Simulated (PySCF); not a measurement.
## Electronic structure of C4H9Ga (SMILES C1C[CH2][GaH][CH2]1) in real space

Input file:

```
{"job": {"kind": "sp", "xc": "wB97X", "basis": "ma-def2-SVP", "d3": "d3bj", "grid": 2}, "charge": 0, "multiplicity": 1}
C     -0.154109    -1.122458     0.394244
C     -1.178137    -0.138220    -0.195851
C     -0.734169     1.315239     0.026338
Ga     1.232041     1.171345    -0.207160
C      1.264457    -0.810681    -0.106671
H     -0.453327    -2.161522     0.171595
H     -0.178289    -1.031486     1.496103
H     -1.262491    -0.331800    -1.281551
H     -2.179610    -0.337520     0.224070
H     -0.932929     1.627620     1.069558
H     -1.255824     2.037895    -0.619461
H      2.353799     2.246771    -0.409633
H      1.419025    -1.211243    -1.126448
H      2.055040    -1.250205     0.520845
```

Launched as:

```sh
OMP_NUM_THREADS=1 python redox_run.py task.json out
```

Geometry: PBE0-D3(BJ)/ma-def2-SVP.

The calculation used DFT single point, gas phase, functional wB97X (PySCF 2.14.0, density-fitted response routines).

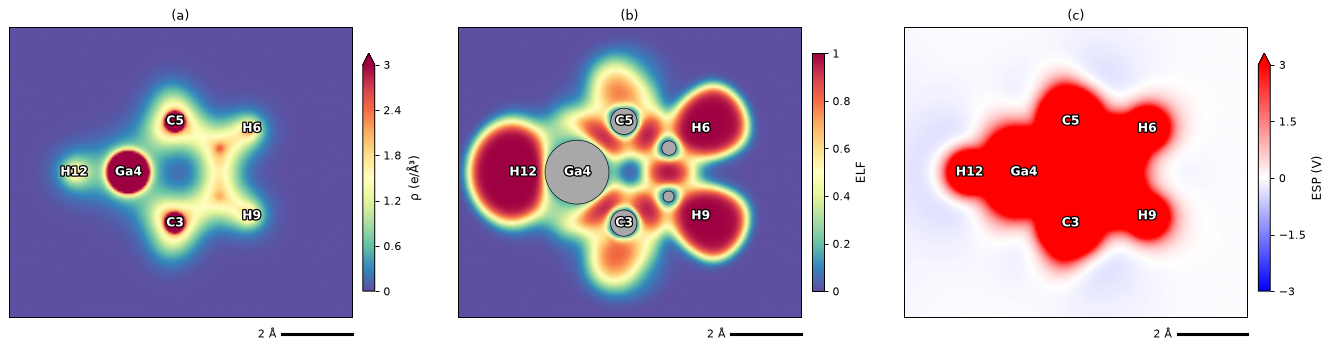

Figure 1. (a) electron density; (b) electron localisation function; (c) molecular electrostatic potential on the plane of atoms C3, Ga4 and C5. Grey discs cover the atomic cores in the ELF map.

What does the map show?

Answer.
- The plane passes through C, Ga and H nuclei.
- C–Ga (1.98 Å): ρ is about 0.78 e/Å³ halfway; the ELF peaks at about 0.90 in the valence shell of C, 0.7 Å from its nucleus, and is about 0.60 at the midpoint.
- Ga–H (1.57 Å): ρ at the midpoint is about 0.96 e/Å³; the ELF climbs to about 1 towards the hydrogen.
- In this plane, outside the dense part of the molecule, the potential is most negative (−0.3 V) near H12.

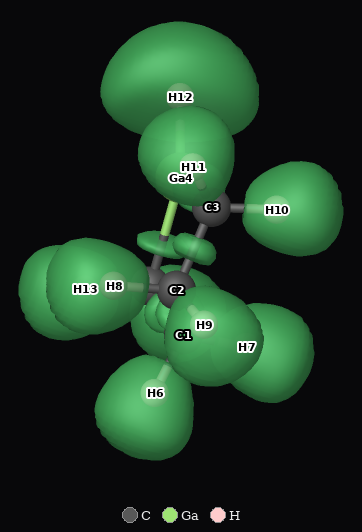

Figure 2. Isosurface of the electron localisation function at 0.85 (green), seen at an oblique angle. Core shells and regions of very low density are left out.

Where are the electrons localised?

Answer. The ELF exceeds this value in three regions between bonded C–C atoms (shared pairs), nine regions around hydrogen nuclei and two lobes of the valence shell of C pointing towards Ga (polar bonds).


C–C (1.54 Å): the ELF peaks at about 0.95 between the atoms; localised, covalent bonding.

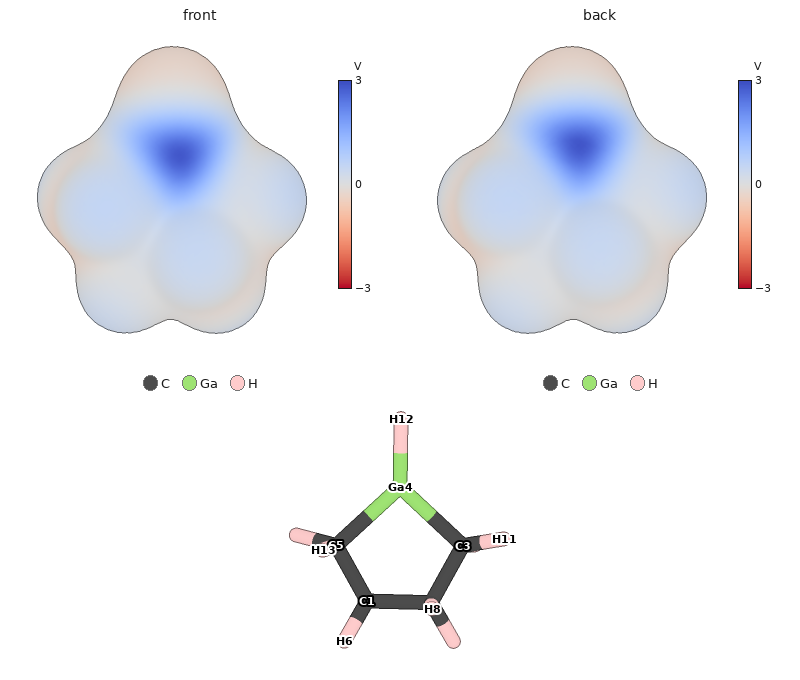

Figure 3. The electrostatic potential painted on the density surface at 0.002 e/bohr³, seen from the front and from behind; red is negative and blue positive. The bare structure is drawn below in the same view.

Where is the surface potential most negative and most positive?

Answer. The most negative region (about −0.3 V) lies over C3, C5 and H12, the most positive (about +2.8 V) over Ga4.

Cost: the PySCF run behind this (14 atoms in its input) took 10 s (wall time) on one thread of Arm Neoverse V2, with a peak memory of 0.81 GiB. The host was shared with other jobs, which can slow a run.
